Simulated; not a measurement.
# Simulated STM of Rh(111)-(2x2)-Te, hcp site, part 2 of 3

Aim: Tersoff-Hamann images and vacuum spectra of Rh(111)-(2x2)-Te, hcp site.

Plane-wave DFT, PBE, built-in PAW (the session's first sound run).

So far, work function, upper face (eV): step 2 (relaxation) 4.40.

### 3. Band densities for the images

This step: plane-wave DFT, PBE, built-in PAW; Tersoff-Hamann images.

In the Tersoff-Hamann model the current follows the density of the states between the Fermi level and the bias, at the tip's place. That density is a faint tail, so the mesh is dense, empty bands are added and converged tightly, and narrow windows give the spectrum.

input.yaml reads:

```yaml
crystal:
  lattice:
    - [5.374011537, 0.0, 0.0]
    - [2.6870057685, 4.6540305113, 0.0]
    - [0.0, 0.0, 25.9790693009]
  atoms:
    - { symbol: Rh, position: [0.0, 0.0, 0.3271864708] }
    - { symbol: Rh, position: [0.0, 0.5, 0.3271864708] }
    - { symbol: Rh, position: [0.5, 0.0, 0.3271864708] }
    - { symbol: Rh, position: [0.5, 0.5, 0.3271864708] }
    - { symbol: Rh, position: [0.1666666667, 0.1666666667, 0.4116364177] }
    - { symbol: Rh, position: [0.1666666667, 0.6666666667, 0.4116364177] }
    - { symbol: Rh, position: [0.6666666667, 0.1666666667, 0.4116364177] }
    - { symbol: Rh, position: [0.6666666667, 0.6666666667, 0.4116364177] }
    - { symbol: Rh, position: [0.3333333333, 0.3333333333, 0.4962928378] }
    - { symbol: Rh, position: [0.3324291488, 0.8337854256, 0.4964849629] }
    - { symbol: Rh, position: [0.8337854256, 0.3324291488, 0.4964849629] }
    - { symbol: Rh, position: [0.8337854256, 0.8337854256, 0.4964849629] }
    - { symbol: Rh, position: [0.0, 0.0, 0.5790561892] }
    - { symbol: Rh, position: [-0.0072667123, 0.5036333562, 0.5826506006] }
    - { symbol: Rh, position: [0.5036333562, -0.0072667123, 0.5826506006] }
    - { symbol: Rh, position: [0.5036333562, 0.5036333562, 0.5826506006] }
    - { symbol: Te, position: [0.3333333333, 0.3333333333, 0.6606396578] }
kpoints:
  mp_grid: { grid: [12, 12, 1] }
hamiltonian:
  xc: pbe
scf:
  occupations: { method: fermi_dirac, width: 0.05 }
  convergence: { dr2_threshold: 1.0e-09 }
  n_extra_bands: 33
efield:
  axis: 3
  dipole_correction: true
  ramp_position: 0.97
  ramp_width: 0.06
output:
  band_densities:
    - { e_range: [-0.2, 0] }
    - { e_range: [-0.7, 0] }
    - { e_range: [-1.5, 0] }
    - { e_range: [0, 0.2] }
    - { e_range: [0, 0.7] }
    - { e_range: [0, 1.5] }
    - { e_range: [-2.0, -1.8] }
    - { e_range: [-1.8, -1.6] }
    - { e_range: [-1.6, -1.4] }
    - { e_range: [-1.4, -1.2] }
    - { e_range: [-1.2, -1.0] }
    - { e_range: [-1.0, -0.8] }
    - { e_range: [-0.8, -0.6] }
    - { e_range: [-0.6, -0.4] }
    - { e_range: [-0.4, -0.2] }
    - { e_range: [0.2, 0.4] }
    - { e_range: [0.4, 0.6] }
    - { e_range: [0.6, 0.8] }
    - { e_range: [0.8, 1.0] }
    - { e_range: [1.0, 1.2] }
    - { e_range: [1.2, 1.4] }
    - { e_range: [1.4, 1.6] }
    - { e_range: [1.6, 1.8] }
    - { e_range: [1.8, 2.0] }
  band_residual_tolerance: 0.0001
  dos: { projected: true, e_range: [-5, 4] }
  write_potential: true
  write_density: true
  volumetric_format: npy
```

On the command line:

```sh
dft run input.yaml --threads 4 --pin off --max-ram 12288MiB --backend cpu --events-out ev --progress --plain --runs-dir out
```

Numbers of over 12 decimals in the logs are rounded to 6 here.

Output:

```text
[...]
Crystal: 17 atoms, lattice volume = 649.758 Å³
Basis set: ecut = 420 eV, 12609 PW (Γ)
Bands: 177, of which v1, the nominal top of the filled ones, is band 144 counted from 1 (143 counted from 0)
Symmetry: 6 space group operations
[...]
k-points: 19 of 144 (time reversal used)
[...]
SCF iter   1: F=—  HF=-109422.206365 eV  |F-HF|=—  |Δ(HF+E_count)|=         —  Δρ=1.31e-2  dr2=1.98e1  ethr=1.77e-3  p=0.181 e·Å  D=5.05e-2 V/Å  ΔV_dip=-1.31 eV  dr2_dipole=8.50e0  V_vac-E_F(+/−)=3.76/5.08 eV  ⟨swp⟩=8.2  Hψ=15135  notcnv=0  defer=191
[...]
SCF iter  12: F=-109421.996909 eV  HF=-109421.996909 eV  |F-HF|=1.56e-9  |Δ(HF+E_count)|=   1.82e-8  Δρ=2.21e-7  dr2=4.40e-10  ethr=1.00e-12  p=0.106 e·Å  D=2.95e-2 V/Å  ΔV_dip=-0.77 eV  dr2_dipole=5.31e-12  V_vac-E_F(+/−)=4.39/5.16 eV  ⟨swp⟩=20.5  Hψ=14033  notcnv=0
SCF 1 converged in 12 iterations: F = -109421.996909 eV  dr2 = 4.40e-10
[...]
NSCF: frozen V_eff on 7 k-points
efield: sawtooth ramp at fractional position 0.9700 (kept from the solve that this one continues, or follows in the run), width 0.0600; the density the first Hamiltonian is built on has a dipole p = 0.106 e·Å; the dipole correction subtracts the counter field D = 2.95e-2 V/Å, which shifts the + side's vacuum level by -0.77 eV against the − side's; the planar-averaged density in the ramp window peaks in size at 2.0e-6 e/Å³
[...]
SCF converged after 12 iterations
Free energy (F): -109421.996909 eV
[...]
Internal energy: -109421.786576 eV  (E = F + TS)
E sigma→0 (E₀):  -109421.891742 eV
Entropy (-TS):   -0.210333 eV (-12.373 meV/atom)
Fermi energy:    5.103613 eV
Dipole field:    D = 0.029535 V/Å  (p = 0.106055 e·Å, saw-weighted, corrected)
Work function:   Φ+ = 4.3948 eV   Φ− = 5.1621 eV
[...]
--- Band table (eV; the first three rows and the last of 19) ---
  k-point 0: bands = [... 140 lower, 5.5259, 5.5259, 5.7103, 5.7176, 5.7176, 5.7718, 5.8550, 5.8550, ... 29 higher]
  k-point 1: bands = [... 140 lower, 5.4042, 5.4801, 5.5285, 5.5402, 5.6453, 5.7380, 5.7589, 5.8082, ... 29 higher]
  k-point 2: bands = [... 140 lower, 5.2859, 5.3274, 5.4497, 5.4647, 5.4694, 5.5304, 5.6102, 5.6404, ... 29 higher]
  k-point 18: bands = [... 140 lower, 4.7637, 4.8165, 4.8440, 4.8754, 5.0481, 5.1328, 5.1806, 5.2205, ... 29 higher]
--- Band densities, each state counted as filled ---
  window                                       electrons  max residual (eV)  cut levels
  e_range: [-0.2, 0]                            4.777778             2.4e-6           0
  e_range: [-0.7, 0]                           17.305556             2.4e-6           0
  e_range: [-1.5, 0]                           36.430556             2.4e-6           0
  e_range: [0, 0.2]                             5.069444             2.5e-5           0
  e_range: [0, 0.7]                            19.305556             3.9e-5           0
  e_range: [0, 1.5]                            27.152778             3.9e-5           0
  e_range: [-2, -1.8]                           3.791667             2.0e-6           0
  e_range: [-1.8, -1.6]                         5.680556             1.8e-6           0
  e_range: [-1.6, -1.4]                         5.888889             1.8e-6           0
  e_range: [-1.4, -1.2]                         3.722222             1.6e-6           0
  e_range: [-1.2, -1]                           4.208333             1.5e-6           0
  e_range: [-1, -0.8]                           5.750000             2.2e-6           0
  e_range: [-0.8, -0.6]                         5.638889             1.7e-6           0
  e_range: [-0.6, -0.4]                         5.041667             2.1e-6           0
  e_range: [-0.4, -0.2]                         4.763889             2.1e-6           0
  e_range: [0.2, 0.4]                           6.291667             3.2e-5           0
  e_range: [0.4, 0.6]                           5.847222             3.9e-5           0
  e_range: [0.6, 0.8]                           4.500000             3.9e-5           0
  e_range: [0.8, 1]                             3.069444             2.8e-5           0
  e_range: [1, 1.2]                             1.250000             2.8e-5           0
  e_range: [1.2, 1.4]                           0.708333             2.4e-5           0
  e_range: [1.4, 1.6]                           0.750000             3.0e-5           0
  e_range: [1.6, 1.8]                           1.152778             3.0e-5           0
  e_range: [1.8, 2]                             1.250000             2.3e-5           0
```

The job ended after 94 s (4 threads of Intel Xeon Platinum 8488C (Sapphire Rapids), shared host; peak memory 3.7 GiB; 6.1 min of CPU time).

The column dr2 measures how far the density is from self-consistency, as an energy; F and HF (Harris–Foulkes) agree once it is small.

Numbers from this step:

```
energy at zero smearing        : -109421.8917 eV
work function, upper face      : 4.395 eV
dipole along the normal        : 0.1061 e·Å
decay constant at -0.2 V       : 1.205 Å⁻¹
decay constant at -0.7 V       : 1.229 Å⁻¹
decay constant at -1.5 V       : 1.256 Å⁻¹
decay constant at +0.2 V       : 1.193 Å⁻¹
decay constant at +0.7 V       : 1.133 Å⁻¹
decay constant at +1.5 V       : 1.054 Å⁻¹
step between the vacuum levels : -0.7673 eV
```

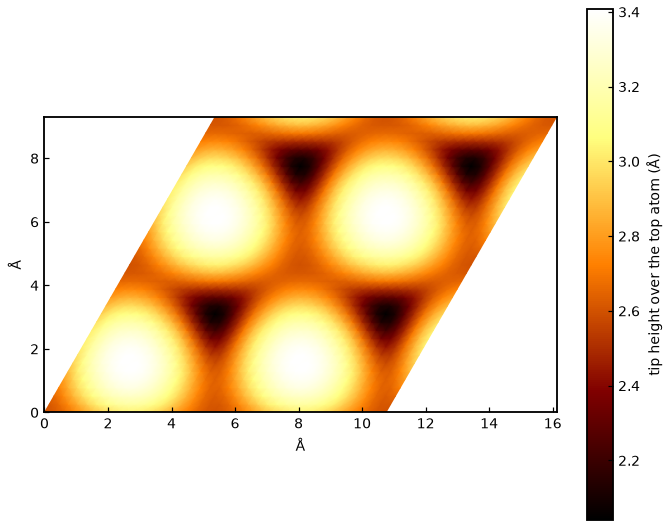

Tip height over the top atom over a1 and a2. Constant current at the density 1.584e-05 e/Å^3, sample bias +0.2 V. The cell is repeated, with its origin at the lower left corner.

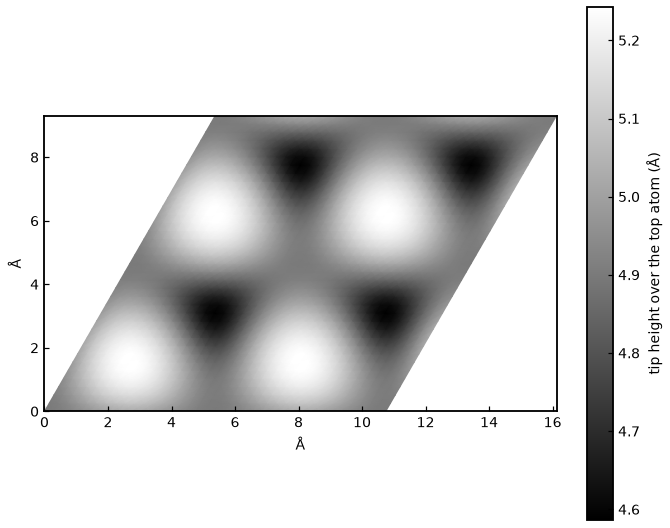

Tip height over the top atom over a1 and a2. Constant current at the density 1.346e-07 e/Å^3, sample bias +0.2 V. The cell is repeated, with its origin at the lower left corner.

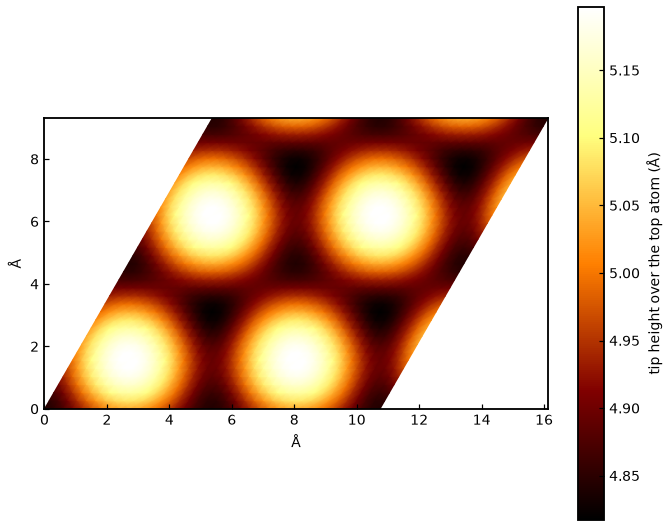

Tip height over the top atom over a1 and a2. Constant current at the density 3.785e-06 e/Å^3, sample bias +1.5 V. The cell is repeated, with its origin at the lower left corner.

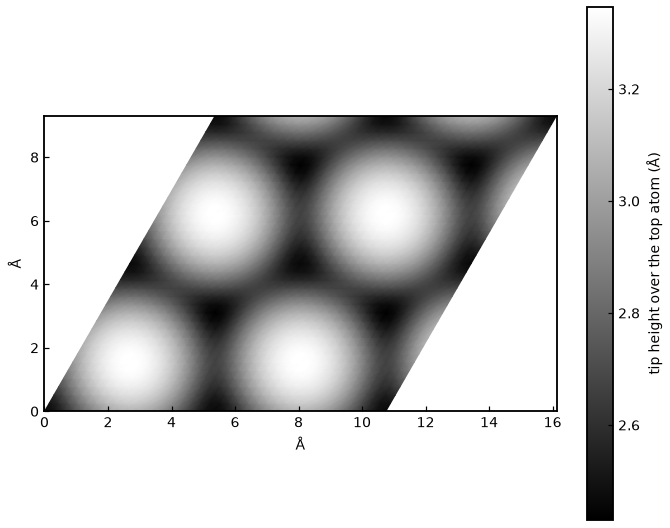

Tip height over the top atom over a1 and a2. Constant current at the density 1.190e-05 e/Å^3, sample bias -0.2 V. The cell is repeated, with its origin at the lower left corner.

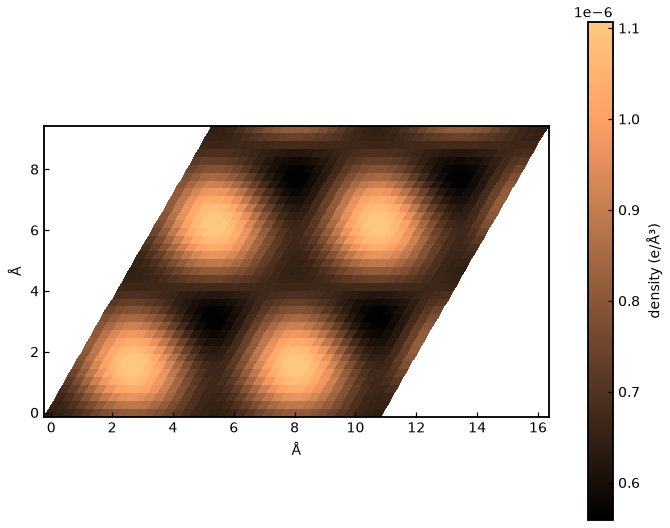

Density over a1 and a2. Constant height 5 Å over the top atom, sample bias +0.7 V. The cell is repeated, with its origin at the lower left corner.

Local density of states 4 A over the top atom against energy, zero at the Fermi level; values in e/(Å³ eV):

| energy (eV) | mean over the cell | over Te (atom 17) | over Rh (atom 13) |
| --- | --- | --- | --- |
| -1.90 | 3.1e-6 | 8.2e-6 | 1.2e-6 |
| -1.70 | 3.6e-6 | 1.0e-5 | 1.2e-6 |
| -1.50 | 3.0e-6 | 7.3e-6 | 1.3e-6 |
| -1.30 | 3.5e-6 | 8.7e-6 | 1.6e-6 |
| -1.10 | 6.0e-6 | 1.3e-5 | 3.5e-6 |
| -0.90 | 4.4e-6 | 1.2e-5 | 1.1e-6 |
| -0.70 | 4.9e-6 | 1.3e-5 | 1.8e-6 |
| -0.50 | 3.9e-6 | 9.2e-6 | 1.7e-6 |
| -0.30 | 7.5e-6 | 1.8e-5 | 3.1e-6 |
| -0.10 | 5.3e-6 | 1.1e-5 | 2.9e-6 |
| 0.10 | 7.4e-6 | 1.7e-5 | 4.8e-6 |
| 0.30 | 6.4e-6 | 1.2e-5 | 4.0e-6 |
| 0.50 | 1.4e-5 | 2.2e-5 | 1.0e-5 |
| 0.70 | 3.0e-5 | 5.1e-5 | 2.1e-5 |
| 0.90 | 2.9e-5 | 5.1e-5 | 1.7e-5 |
| 1.10 | 2.1e-5 | 3.3e-5 | 1.4e-5 |
| 1.30 | 2.0e-5 | 4.2e-5 | 1.2e-5 |
| 1.50 | 2.8e-5 | 6.9e-5 | 1.1e-5 |
| 1.70 | 3.4e-5 | 7.5e-5 | 1.6e-5 |
| 1.90 | 4.5e-5 | 8.8e-5 | 2.7e-5 |

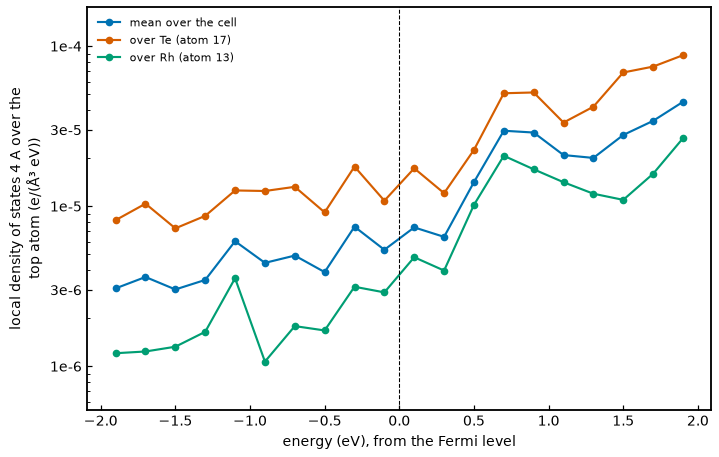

Local density of states 4 A over the top atom, plotted against energy.

States from -1.5 to 0 eV. Table of planar mean of the window's density by height over the top atom:

| height over the top atom (Å) | planar mean of the window's density (e/Å³) |
| --- | --- |
| 1.50 | 0.00345 |
| 1.75 | 0.00193 |
| 2.00 | 0.00106 |
| 2.25 | 5.8e-4 |
| 2.50 | 3.1e-4 |
| 2.75 | 1.7e-4 |
| 3.00 | 9.1e-5 |
| 3.25 | 4.9e-5 |
| 3.50 | 2.6e-5 |
| 3.75 | 1.4e-5 |
| 4.00 | 7.4e-6 |
| 4.25 | 3.9e-6 |
| 4.50 | 2.1e-6 |
| 4.75 | 1.1e-6 |
| 5.00 | 6.0e-7 |
| 5.25 | 3.2e-7 |
| 5.50 | 1.7e-7 |
| 5.75 | 9.3e-8 |
| 6.00 | 5.0e-8 |
| 6.25 | 2.7e-8 |
| 6.50 | 1.5e-8 |
| 6.75 | 7.9e-9 |
| 7.00 | 4.3e-9 |

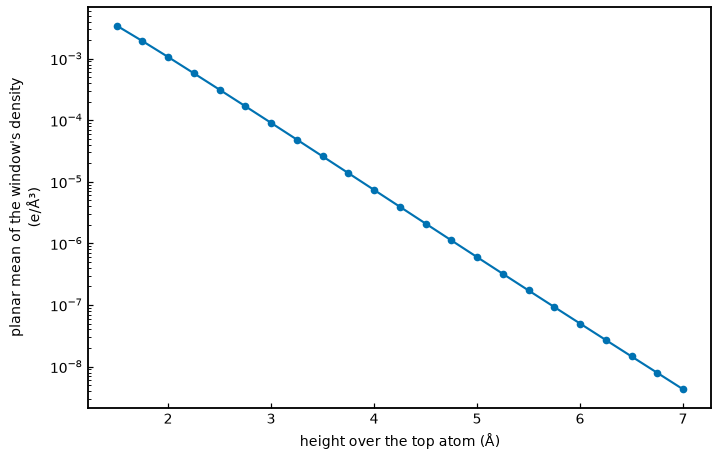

Planar mean of the window's density, plotted against height over the top atom.

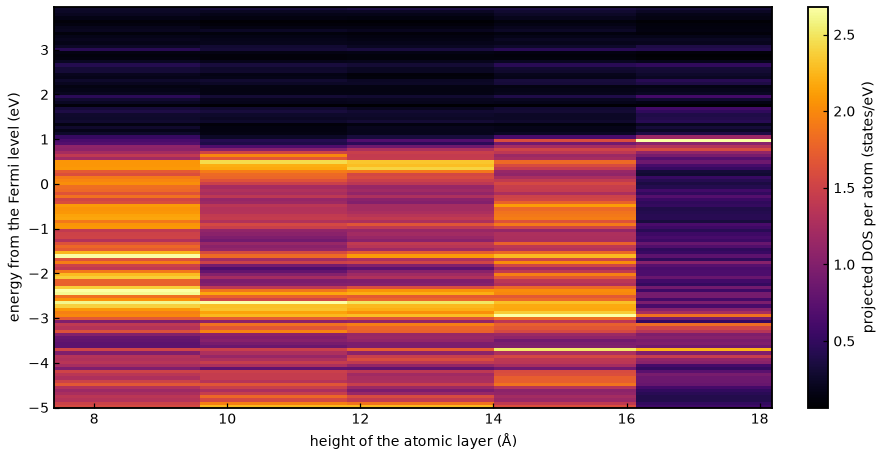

Projected DOS per atom over height of the atomic layer and energy from the Fermi level. Layers: Rh4 Rh4 Rh4 Rh4 Te from below.

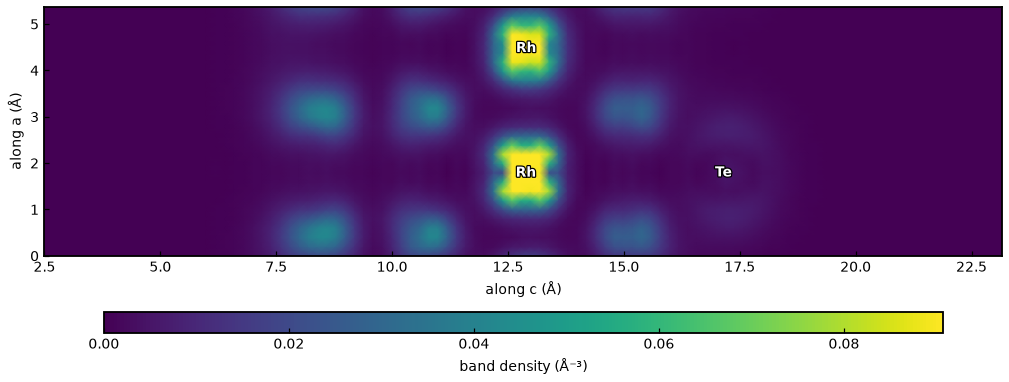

Band density in the ca plane at fractional y = 0.332, with atoms of Rh and Te within 0.2 Å of it. The far vacuum is left out of the map.

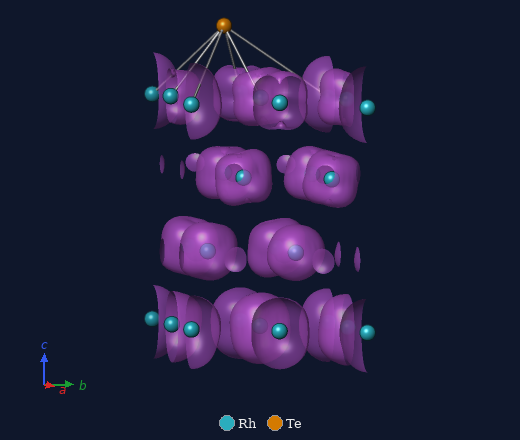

Surface of band density = 0.027 Å⁻³, which holds about 70 % of the integral of its size. Bonds to atoms that aren't drawn are left out.

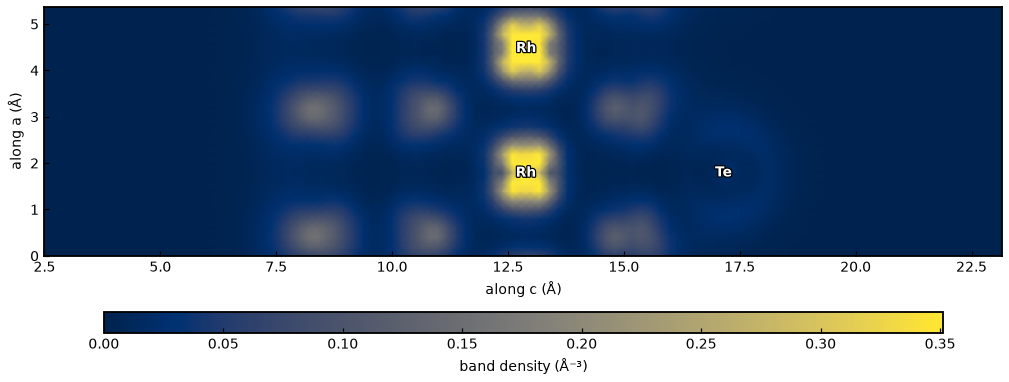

Band density in the ca plane at fractional y = 0.332, with atoms of Rh and Te within 0.2 Å of it. The far vacuum is left out of the map.

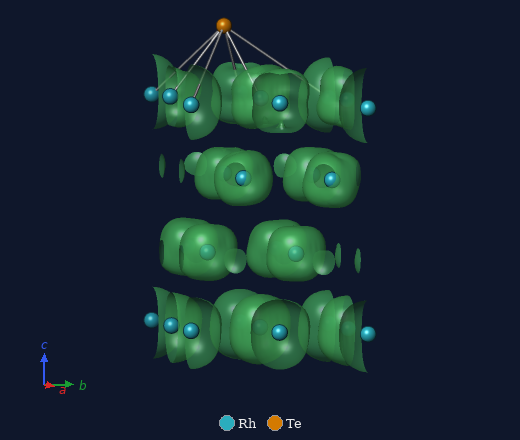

Surface of band density = 0.091 Å⁻³, which holds about 70 % of the integral of its size. Bonds to atoms that aren't drawn are left out.

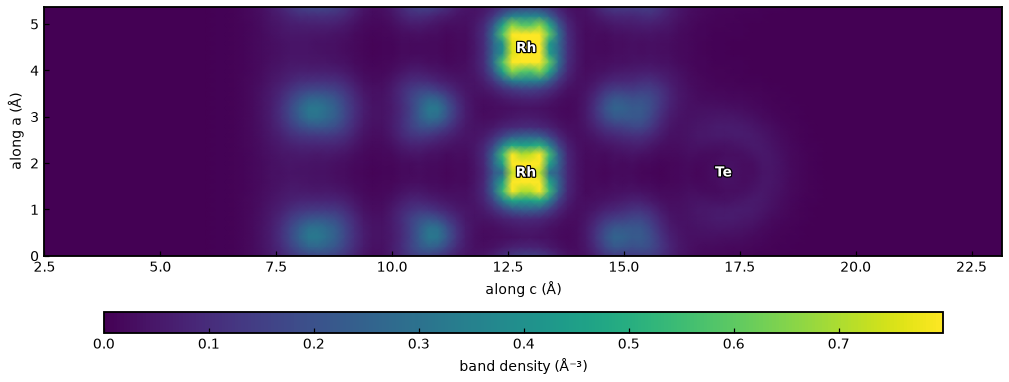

Band density in the ca plane at fractional y = 0.332, with atoms of Rh and Te within 0.2 Å of it. The far vacuum is left out of the map.

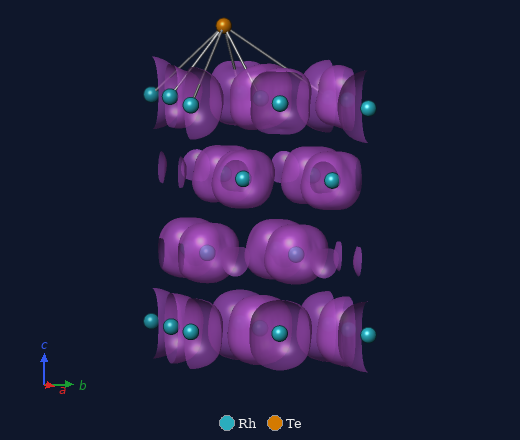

Surface of band density = 0.16 Å⁻³, which holds about 70 % of the integral of its size. Bonds to atoms that aren't drawn are left out.

By hand: a state at energy E under a flat barrier decays with κ = 0.512 √(barrier in eV) Å⁻¹. For the window at +0.2 V the mean barrier is 4.39 − (+0.10) = 4.29 eV, so κ = 1.06 Å⁻¹ for states at the zone centre; the fit gives 1.19 Å⁻¹. It is larger, as for states with momentum along the surface, which decay faster.

Over the biases and setpoints the corrugation runs from 0.31 to 1.4 Å.

[end of part 2 of 3]

[Logs are printed without paths, hosts, clocks, repeated set-up lines and the standing remarks that a program may print on its own settings, such as how far it seeks lower states.]

[Hosts, paths, dates, database ids (printed as entryN), source tags and the programs' standing remarks are cut or masked in the printed files.]
